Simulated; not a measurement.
# AsP (honeycomb bilayer): band gap by G0W0 on PBE, part 2 of 2

How far does one-shot GW move the PBE gap of AsP (honeycomb bilayer)?

PBE, then G0W0 on it, plane waves, PAW. Known limits of the many-body steps: not at the basis limit; coarse mesh for a sheet; no spin-orbit coupling.

So far. Step 3 (The PBE band structure): The gap is indirect, with the least direct gap 0.91 eV higher.

### 4. G0W0 on the 6×6×1 mesh

Now the one-shot GW correction: screening in the RPA, then the self-energy of the levels asked for. This step takes PAW set soft_1 files.

This step: G0W0 on PBE, plane waves, PAW; PAW set soft_1.

input.yaml

```yaml
crystal:
  lattice:
    - [3.4395743765, 0.0, 0.0]
    - [-1.7197871883, 2.9787587883, 0.0]
    - [0.0, 0.0, 34.2]
  atoms:
    - { symbol: P, position: [0.3333333333, 0.6666666667, 0.4578477812] }
    - { symbol: As, position: [0.6666666667, 0.3333333333, 0.4192466198] }
    - { symbol: P, position: [0.0, 0.0, 0.5807533802] }
    - { symbol: As, position: [0.6666666667, 0.3333333333, 0.5422745579] }
  periodic: [true, true, false]
kpoints:
  mp_grid: { grid: [6, 6, 1] }
hamiltonian:
  xc: pbe
  pseudopotentials: { kind: paw, paw: { folder: soft_1 } }
scf:
  occupations: { method: fixed }
  convergence: { dr2_threshold: 1.0e-10 }
gw:
  n_empty_bands: 516
  ecut_chi: 75.0
  qp_bands: [v2, c2]
  qp_kpoints: band_edges
  screening: { model: contour_deformation }
```

Command:

```
dft run input.yaml --threads 4 --pin off --max-ram 17510MiB --backend cpu --events-out ev --progress --plain --runs-dir out
```

Numbers of over 12 decimals in the logs are rounded to 6 here.

Output:

```text
[...]
Crystal: 4 atoms, lattice volume = 350.402 Å³
Basis set: ecut = 420 eV, 6823 PW (Γ)
Bands: 24, of which v1, the nominal top of the filled ones, is band 20 counted from 1 (19 counted from 0)
Symmetry: 6 space group operations
[...]
k-points: 7 of 36 (time reversal used)
[...]
SCF iter   1: F=—  HF=-11223.512218 eV  |F-HF|=—  |Δ(HF+E_count)|=         —  Δρ=1.65e-2  dr2=1.31e0  ethr=3.10e-3  ⟨swp⟩=7.1  Hψ=843  notcnv=0  defer=14
[...]
SCF iter  15: F=-11223.317946 eV  HF=-11223.317946 eV  |F-HF|=5.82e-11  |Δ(HF+E_count)|=  4.55e-11  Δρ=2.77e-8  dr2=2.42e-11  ethr=1.00e-12  ⟨swp⟩=1.4  Hψ=381  notcnv=0
SCF 1 converged in 15 iterations: F = -11223.317946 eV  dr2 = 2.42e-11
[...]
G₀W₀ screening: q 1/7
[... further progress lines ...]
SCF converged after 15 iterations
Free energy (F): -11223.317946 eV
[...]
Internal energy: -11223.317946 eV  (E = F + TS)
E sigma→0 (E₀):  -11223.317946 eV
Fermi energy:    -4.984725 eV
[...]
--- Band table (eV; the first three rows and the last of 7) ---
  k-point 0: bands = [... 16 lower, -6.0249, -5.5680, -5.5680, -5.0046, -3.1605, -2.4619, -2.2662, -2.2662]
  k-point 1: bands = [... 16 lower, -6.7503, -6.7283, -6.2839, -4.9847, -3.3658, -2.8277, -1.5627, -1.1321]
  k-point 2: bands = [... 16 lower, -7.6910, -7.2196, -6.7190, -6.0380, -4.3306, -3.3405, -1.9451, -1.2738]
  k-point 6: bands = [... 16 lower, -8.2839, -7.9943, -7.4239, -7.2122, -4.0475, -3.4210, -1.3439, -0.8655]
--- G₀W₀: contour deformation, 7 samples at zero and on the imaginary axis and 2 off it, 36 q-points, 516 empty bands' worth ---
  eigenvalues of the whole cell's RPA ε∞ on this k-mesh (on a slab, of 1 + 4πα/V) = 1.2194, 4.7364, 4.7364; static W/v taken at q = 0 is 0.402114
  bands read: the sum over 536 bands ends inside a degenerate multiplet in 1 slot, whose members it reads at an even weight; the widest, k=0: bands 536 to 537 (counted from 1) at 1/2 each
  gw.qp_kpoints: band_edges: 6 of 7 stored k-points solved, in 1 pass; an edge of the gap read off the rows below is read off those points alone
    valence top: of the k-points left out ik 5 came nearest to being solved in a further pass, in band 20 (counted from 1, as in the quasiparticle table): it holds the edge there only if its correction is more favourable than any solved in that band by at least 1.520 eV; those differ by 0.038 eV
    conduction bottom: of the k-points left out ik 5 came nearest to being solved in a further pass, in band 21 (counted from 1, as in the quasiparticle table): it holds the edge there only if its correction is more favourable than any solved in that band by at least 0.996 eV; those differ by 0.301 eV
    ik  band        ε_KS         Σx   Σc(E_QP)       V_xc       Z   E_QP_lin       E_QP  E_QP is
     0    19     -5.5680   -16.5189     1.1287   -15.0361  0.7397    -5.9249    -5.9221  root
     0    20     -5.0046   -14.1939     0.8945   -12.8676  0.7357    -5.4406    -5.4363  root
     0    21     -3.1605   -10.1395    -3.9250   -14.6554  0.7456    -2.5650    -2.5695  root
     0    22     -2.4619   -10.0645    -4.0778   -14.7288  0.7427    -1.8664    -1.8754  root
     1    19     -6.2839   -16.3776     1.3514   -14.6399  0.7374    -6.6768    -6.6702  root
     1    20     -4.9847   -14.9385     0.9798   -13.5401  0.7334    -5.4073    -5.4034  root
     1    21     -3.3658    -9.0593    -3.7151   -13.2324  0.7424    -2.9009    -2.9078  root
     1    22     -2.8277    -8.9709    -3.7519   -13.1764  0.7357    -2.3725    -2.3742  root
     2    19     -6.7190   -15.3369     1.6094   -13.2601  0.7134    -7.1917    -7.1863  root
     2    20     -6.0380   -15.2658     1.3681   -13.4675  0.7178    -6.4724    -6.4682  root
     2    21     -4.3306    -8.5594    -3.3393   -12.2458  0.7519    -3.9811    -3.9836  root
     2    22     -3.3405    -8.5599    -3.6030   -12.5332  0.7453    -2.9653    -2.9704  root
     3    19     -7.5758   -16.5644     1.9160   -14.2037  0.7171    -8.0240    -8.0205  root
     3    20     -6.8787   -15.2222     1.6889   -13.0766  0.7074    -7.3411    -7.3354  root
     3    21     -4.0324    -8.4971    -3.5432   -12.3960  0.7497    -3.6732    -3.6767  root
     3    22     -3.6324    -8.1138    -3.6031   -12.0772  0.7517    -3.2689    -3.2720  root
     4    19     -6.4455   -15.0479     1.6235   -12.9219  0.7136    -6.9519    -6.9479  root
     4    20     -5.4716   -15.5039     1.2012   -13.8841  0.7263    -5.8939    -5.8902  root
     4    21     -2.8513    -8.8314    -3.6441   -12.8749  0.7318    -2.4514    -2.4520  root
     4    22     -2.4686    -8.4818    -3.8630   -12.7674  0.7283    -2.0417    -2.0460  root
     6    19     -7.4239   -15.8194     2.2137   -13.1316  0.6875    -7.9039    -7.8979  root
     6    20     -7.2122   -16.1220     1.8431   -13.8243  0.7115    -7.6713    -7.6668  root
     6    21     -4.0475    -7.5516    -3.3793   -11.2211  0.7457    -3.7552    -3.7572  root
     6    22     -3.4210    -7.7292    -3.4907   -11.5488  0.7446    -3.0898    -3.0922  root
```

Wall time 6.6 min (4 threads of Arm Neoverse V1, shared host); peak memory 5.6 GiB; 26 min of CPU time.

Numbers from this step:

- bands summed: 536
- plane waves in the screening matrix: 559
- q-points in the mesh: 36
- G0W0 gap on the mesh: 1.420 eV
- k of the valence top: 0, 0.1667, 0
- k of the conduction bottom: 0, 0.3333, 0
- starting gap on the mesh: 0.6541 eV
- Z at the valence top: 0.7334
- Z at the conduction bottom: 0.7519
- least direct G0W0 gap on the computed points: 2.485 eV

The gap on the mesh goes from 0.65 eV to 1.42 eV, a correction of +0.77 eV. Between the two edge states, bare exchange in place of the xc potential would open the gap by 5.08 eV, and correlation takes back 4.32 eV. The start differs from the 0.55 eV found before because this mesh misses an edge.

Limits: finite bands, cutoff and mesh; coarse mesh for a sheet; no spin-orbit coupling. v1 is the top filled band, c1 the lowest empty one. The levels before and after the correction (eV, zero at the valence-band top of each column):

```csv
,conduction bottom,valence top
Kohn-Sham,0.65,0.00
G0W0,1.42,0.00
```

```csv
,level,occupation,energy (eV)
Kohn-Sham,(0 0.167 0) v2,2,-1.299
Kohn-Sham,(0 0.167 0) v1,2,0.000
Kohn-Sham,(0 0.167 0) c1,0,1.619
Kohn-Sham,(0 0.167 0) c2,0,2.157
Kohn-Sham,(0 0.333 0) v2,2,-1.734
Kohn-Sham,(0 0.333 0) v1,2,-1.053
Kohn-Sham,(0 0.333 0) c1,0,0.654
Kohn-Sham,(0 0.333 0) c2,0,1.644
G0W0,(0 0.167 0) v2,2,-1.267
G0W0,(0 0.167 0) v1,2,0.000
G0W0,(0 0.167 0) c1,0,2.496
G0W0,(0 0.167 0) c2,0,3.029
G0W0,(0 0.333 0) v2,2,-1.783
G0W0,(0 0.333 0) v1,2,-1.065
G0W0,(0 0.333 0) c1,0,1.420
G0W0,(0 0.333 0) c2,0,2.433
```

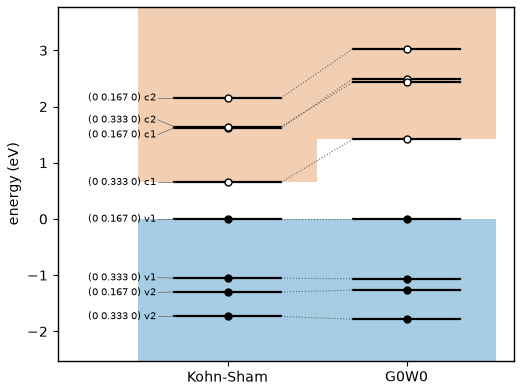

Levels before and after the correction. Shaded: valence and conduction bands. Filled marks are occupied levels, open marks empty ones.

The parts of the quasiparticle energy at the two band edges (eV; QP = start + Σx + Σc − Vxc):

```csv
run,edge,start,Σx,Σc,Vxc,Z,QP
G0W0,valence top,-4.98,-14.94,0.98,-13.54,0.73,-5.40
G0W0,conduction bottom,-4.33,-8.56,-3.34,-12.25,0.75,-3.98
```

The mesh misses an edge: the PBE gap is 0.65 eV on it and 0.55 eV over path and its own mesh together. Taking the shift of +0.77 eV as rigid gives 1.31 eV for the zone.

### 5. Spin-orbit coupling

Spin-orbit coupling can split or shift the edges; a non-collinear run measures by how much.

This step: DFT, PBE with spin-orbit coupling, plane waves, PAW; PAW set soft_1.

input.yaml

```yaml
crystal:
  lattice:
    - [3.4395743765, 0.0, 0.0]
    - [-1.7197871883, 2.9787587883, 0.0]
    - [0.0, 0.0, 34.2]
  atoms:
    - { symbol: P, position: [0.3333333333, 0.6666666667, 0.4578477812] }
    - { symbol: As, position: [0.6666666667, 0.3333333333, 0.4192466198] }
    - { symbol: P, position: [0.0, 0.0, 0.5807533802] }
    - { symbol: As, position: [0.6666666667, 0.3333333333, 0.5422745579] }
  periodic: [true, true, false]
kpoints:
  mp_grid: { grid: [6, 6, 1] }
  band_path:
    path:
      - [0.0, 0.0, 0.0]
      - [0.5, 0.0, 0.0]
      - [0.3333333333, 0.3333333333, 0.0]
      - [0.0666666667, 0.0666666667, 0.0]
      - [0.35, 0.0, 0.0]
      - [0.25, 0.0, 0.0]
    npoints: 1
hamiltonian:
  xc: pbe
  pseudopotentials: { kind: paw_fr, paw: { folder: soft_1 } }
scf:
  occupations: { method: fermi_dirac, width: 0.02 }
  n_extra_bands: 10
magnetization:
  noncollinear: true
  spin_orbit: true
output:
  eigenvalues: true
  forces: true
  stress: true
```

Output:

```text
[...]
non-collinear run that drives no moment, with spin-orbit: no starting moment large enough to seed its density (crystal.atoms[].spin), no starting occupations that ask for one, no magnetisation constraint and no magnetic field, so the semilocal B_xc is pinned to zero
Crystal: 4 atoms, lattice volume = 350.402 Å³
Basis set: ecut = 420 eV, 6823 PW (Γ), exchange–correlation on 48×48×480 points (8 copies of the dense FFT grid, shifted against one another)
Bands: 50, of which v1, the nominal top of the filled ones, is band 40 counted from 1 (39 counted from 0)
Symmetry: 6 space group operations + 6 with time reversal
[...]
k-points: 7 of 36 (time reversal used)
Projection manifold: j_resolved (fully-relativistic pseudo-atomic orbitals)
[...]
SCF iter   1: F=—  HF=-11223.772329 eV  |F-HF|=—  |Δ(HF+E_count)|=         —  Δρ=1.66e-2  dr2=1.35e0  dr2_m=0.00e0 (ungated)  ethr=3.10e-3  |M|=0.00e0 ∫|m|=0.00e0 μB  |m|>n=0.0e0 m-floor=0.0e0 τ_xc=0.0e0  β_m=0.30  ⟨swp⟩=12.6  Hψ=2233  notcnv=0
[...]
spin=Noncollinear: Resta preconditioning applied to the charge; magnetization (m_x, m_y, m_z) channels mix plain (no charge-response kernel on spin).
SCF iter   2: F=—  HF=-11223.665057 eV  |F-HF|=—  |Δ(HF+E_count)|=   1.07e-1  Δρ=1.14e-2  dr2=7.01e-1  dr2_m=0.00e0 (ungated)  ethr=3.10e-3  |M|=0.00e0 ∫|m|=0.00e0 μB  |m|>n=0.0e0 m-floor=0.0e0 τ_xc=0.0e0  β_m=0.33  ⟨swp⟩=3.3  Hψ=501  notcnv=0  defer=36
[...]
SCF iter  10: F=-11223.577181 eV  HF=-11223.577181 eV  |F-HF|=1.11e-7  |Δ(HF+E_count)|=   3.87e-7  Δρ=2.81e-6  dr2=5.58e-8  dr2_m=0.00e0 (ungated)  ethr=2.50e-10  |M|=0.00e0 ∫|m|=0.00e0 μB  |m|>n=0.0e0 m-floor=0.0e0 τ_xc=0.0e0  ⟨swp⟩=21.1  Hψ=2312  notcnv=0
SCF 1 converged in 10 iterations: F = -11223.577181 eV  dr2 = 5.58e-8
[...]
SCF converged after 10 iterations
Magnetization: |M| = 0.0000 μB,  M = (+0.0000, +0.0000, +0.0000) μB
Absolute magnetization: 0.0000 μB (∫|m|)
  site 0: m = (+0.0000, +0.0000, +0.0000) μB, |m| = 0.0000 μB  (R = 0.98 Å)
  site 1: m = (+0.0000, +0.0000, +0.0000) μB, |m| = 0.0000 μB  (R = 0.98 Å)
  site 2: m = (+0.0000, +0.0000, +0.0000) μB, |m| = 0.0000 μB  (R = 0.98 Å)
  site 3: m = (+0.0000, +0.0000, +0.0000) μB, |m| = 0.0000 μB  (R = 0.98 Å)
Free energy (F): -11223.577181 eV
[...]
Internal energy: -11223.577181 eV  (E = F + TS)
E sigma→0 (E₀):  -11223.577181 eV
Entropy (-TS):   -0.000000 eV (-0.000 meV/atom)
Fermi energy:    -4.656333 eV
[...]
--- Forces (eV/Å), atoms counted from 1 ---
  atom   1  P     -0.00000000     0.00000000    -0.09953947
  atom   2  As    -0.00000000    -0.00000000    -0.06612927
  atom   3  P      0.00000000    -0.00000000     0.05749469
  atom   4  As     0.00000000     0.00000000     0.10818845
  max |Σ_I F_I| component: 1.44e-5 eV/Å
--- 2D stress c σ (N/m, compression-positive) ---
        2.081464       0.000000       0.000000
        0.000000       2.081464       0.000000
        0.000000       0.000000       0.000000
  P = ½ c Tr σ = 2.0815 N/m
--- Band table (eV; the first three rows and the last of 7) ---
  k-point 0: bands = [... 36 lower, -5.4994, -5.4994, -4.9965, -4.9965, -3.1631, -3.1631, -2.4716 (-2.4716°), -2.4716 (-2.4716°), ... 6 higher]
  k-point 1: bands = [... 36 lower, -6.2868, -6.2846, -5.0021, -4.9655, -3.3797, -3.3526, -2.8448, -2.8159, ... 6 higher]
  k-point 2: bands = [... 36 lower, -6.7348, -6.6968, -6.0631, -6.0108, -4.3484, -4.3111, -3.3609, -3.3224, ... 6 higher]
  k-point 6: bands = [... 36 lower, -7.4578, -7.3954, -7.2114, -7.2089, -4.0743, -4.0190, -3.4533, -3.3903, ... 6 higher]
  ° read free of the cell's end (the report's vacuum.weakly_bound_levels)
```

Wall time 18 s (4 threads); peak memory 1.6 GiB; 70 s of CPU time.

Numbers from this step:

```
gap                             : 0.5173 eV
valence top at                  : k = (0.067, 0.067, 0.000)
conduction bottom at            : k = (0.350, 0.000, 0.000)
least direct gap                : 1.420 eV
cell height                     : 34.2 Å
thickness between outer atoms   : 5.524 Å
ionisation potential (top face) : 5.360 eV
electron affinity (top face)    : 4.842 eV
```

The gap stands −0.03 eV against PBE.

With spin-orbit coupling the PBE gap goes from 0.546 eV to 0.517 eV, a change of −0.029 eV, read at the same corners and edge points and on the mesh. Added to the G0W0 gap, 1.312 eV (1.420 eV on the mesh, less 0.108 eV for edges off it), it gives 1.283 eV.

### 6. Summary of results

```yaml
pbe_gap: 0.55 eV, indirect
g0w0_gap_on_the_mesh: 1.42 eV, from k = (0.000, 0.167, 0.000) to k = (0.000, 0.333, 0.000)
g0w0_gap_over_the_zone_rigid_shift: 1.31 eV
with_the_spin_orbit_change: 1.28 eV
gw_settings: 6×6×1 mesh, 516 empty bands, screening to 75 eV, PAW set soft_1 files
known_limits: not at the basis limit; coarse mesh for a sheet
```

What this shows: G0W0 changes the gap by +0.77 eV, from 0.65 eV to 1.42 eV on the mesh: the valence edge shifts by −0.42 eV and the conduction edge by +0.35 eV on the run's own scale; in a sheet such absolute shifts are far from their band limit. Z is 0.73 and 0.75 at the edges, as usual for well-defined quasiparticles. The GW step took 6.6 min, about 82 times the 4.8 s of the PBE step. The run is at finite bands, cutoff and mesh; with a second rung (228 bands and 41 eV gave 1.31 eV, 536 bands and 75 eV 1.42 eV), a line in one over the bands estimates the limit at 1.50 eV on this mesh. The mesh in the plane is coarse for a sheet; gap and any exciton binding can still move on denser ones.

[Paths, hosts, dates, memory and timing lines, banners, echoed tables and standing remarks are left out of the program output.]

[Logs are printed without paths, hosts, clocks, repeated set-up lines and the standing remarks that a program may print on its own settings, such as how far it seeks lower states.]

[Runs of the session that timed out or met a known fault of the program may be left out.]

[Cells called generated may have been cut or substituted from an entry of the Crystallography Open Database or the Materials Project.]

[Hosts, paths, dates, database ids (printed as entryN), source tags and the programs' standing remarks are cut or masked in the printed files.]
